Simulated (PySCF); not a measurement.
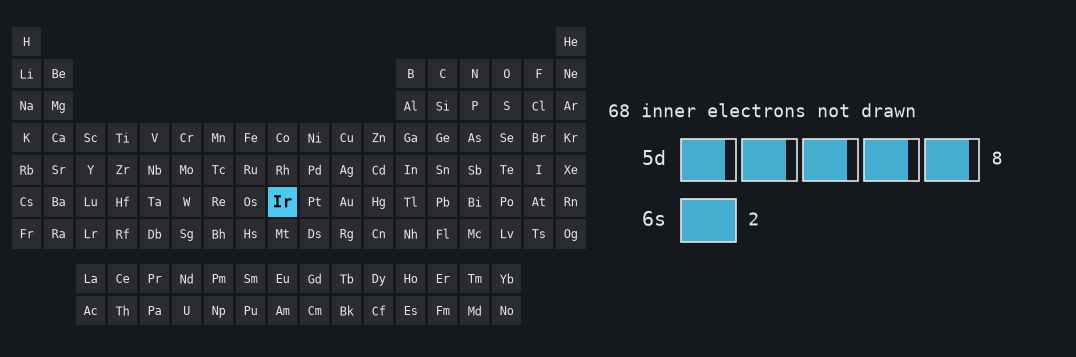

Fig. 1: Left, the place of iridium in the periodic table; right, the outer shells of the nominal configuration: a box for each of the 2l + 1 orbitals, shaded by the share of the shell that is filled, with the electron count at the right.

## Atomic calculation for Ir⁻

Ir⁻, configuration 1s2 2s2 2p6 3s2 3p6 3d10 4s2 4p6 4d10 4f14 5s2 5p6 5d8 6s2, multiplicity 3. Computed at this level: unrestricted PBE, x2c-TZVPPall plus 1 even-tempered diffuse shell per l, spin-free X2C-1e, Gaussian nucleus (PySCF).

Input file:
```python
from pyscf import gto, scf, dft, mp, cc
import basis_set_exchange as bse
mol = gto.M(atom="Ir 0 0 0", charge=-1, spin=2, symmetry="D2h",
            basis=gto.basis.parse(bse.get_basis("x2c-TZVPPall", elements=["Ir"], fmt="nwchem", augment_diffuse=1)),
            nucmod="G")
mf = dft.UKS(mol, xc="PBE").sfx2c1e()
mf.irrep_nelec = {'Ag': (12, 10), 'B1g': (3, 3), 'B2g': (3, 3), 'B3g': (3, 3), 'Au': (1, 1), 'B1u': (6, 6), 'B2u': (6, 6), 'B3u': (6, 6)}
mf.kernel()
```

The script is an equivalent of what the driver set up; the driver started from orbitals of its own, so the log can be shorter than this script's would be, and it computed the properties (radii, ⟨L²⟩, response) afterwards. It held the occupations shell by shell, which the script's counts by irreducible representation don't always enforce.

Hardware: 1 CPU thread, shared host.

The program's output (extracts):
```
damping factor = 0
level_shift factor = 0
DIIS = <class 'pyscf.scf.diis.CDIIS'>
diis_start_cycle = 1
diis_space = 10
diis_damp = 0
SCF conv_tol = 1e-09
SCF conv_tol_grad = None
number electrons alpha = 40  beta = 38
XC functionals = PBE
    J. P. Perdew, K. Burke, and M. Ernzerhof.,  Phys. Rev. Lett. 77, 3865 (1996)
    J. P. Perdew, K. Burke, and M. Ernzerhof.,  Phys. Rev. Lett. 78, 1396 (1997)
    J. P. Perdew, K. Burke, and M. Ernzerhof.,  Phys. Rev. Lett. 77, 3865 (1996)
    J. P. Perdew, K. Burke, and M. Ernzerhof.,  Phys. Rev. Lett. 78, 1396 (1997)
cycle= 1 E= -17829.5541779342  delta_E= -0.0375  |g|= 0.348  |ddm|= 0.731
cycle= 2 E= -17829.5076131998  delta_E= 0.0466  |g|= 0.572  |ddm|= 0.516
cycle= 3 E= -17829.5629052049  delta_E= -0.0553  |g|= 0.103  |ddm|= 0.504
cycle= 4 E= -17829.5676471147  delta_E= -0.00474  |g|= 0.00799  |ddm|= 0.139
cycle= 5 E= -17829.56769018  delta_E= -4.31e-05  |g|= 0.00182  |ddm|= 0.02
cycle= 6 E= -17829.5676923604  delta_E= -2.18e-06  |g|= 3.43e-05  |ddm|= 0.00347
cycle= 7 E= -17829.5676923615  delta_E= -1.07e-09  |g|= 5.3e-06  |ddm|= 0.000124
cycle= 8 E= -17829.5676923615  delta_E= -4.37e-11  |g|= 6.94e-07  |ddm|= 1.39e-05
converged SCF energy = -17829.5676923615  <S^2> = 2.0127188  2S+1 = 3.0084672
```

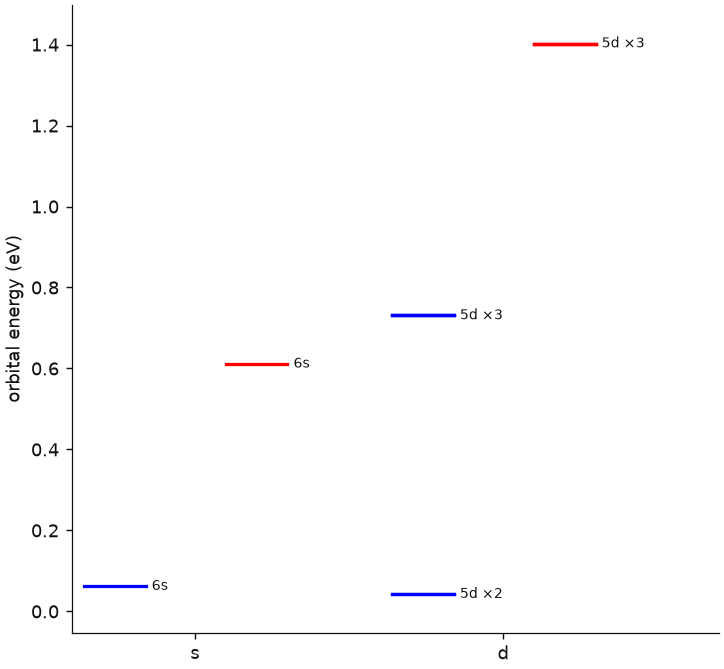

Fig. 2: Orbital energies of the mean field, from the top down to 0.0428 eV, by angular momentum, α spin at the left of each column and β at the right; ×n counts the orbitals under one label. The highest filled orbital is 5d β at 1.40 eV, the lowest empty one d β at 2.11 eV. A filled level above zero isn't a property of the atom (see the remarks).

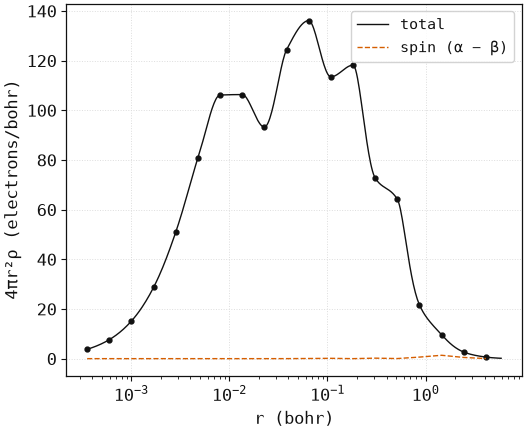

Fig. 3: Spherically averaged radial density 4πr²ρ of the mean field and its spin part; markers are the stored points, which are sparse, and the line is a monotone interpolation between them. The largest stored value is 136 electrons/bohr at r = 0.064 bohr. Root-mean-square radii of the shells: 4d 0.515, 4f 0.594, 5s 1.04, 5p 1.21, 5d 2.12, 6s 3.83 bohr. That of 5d and 6s is set by the basis, since the level lies above zero.

Key numbers:

- outcome: converged; a filled orbital lies above zero
- total energy: −17829.5677 hartree
- ⟨S²⟩: 2.013
- ⟨L²⟩: 12.02
- SCF iterations: 8
- CPU time: 7.2 s (integrals apart)

Remarks:

The highest filled orbital (5d, 1.40 eV) lies above zero. That is common for anions, where the functional's self-interaction leaves the outer electrons unbound; only the finite basis holds them, so such levels depend on it. Radii and densities are those of the two-component orbitals, without the picture-change correction, so the innermost s shells come out slightly too small (about 1 % for 1s near Z = 40, more for heavier atoms).
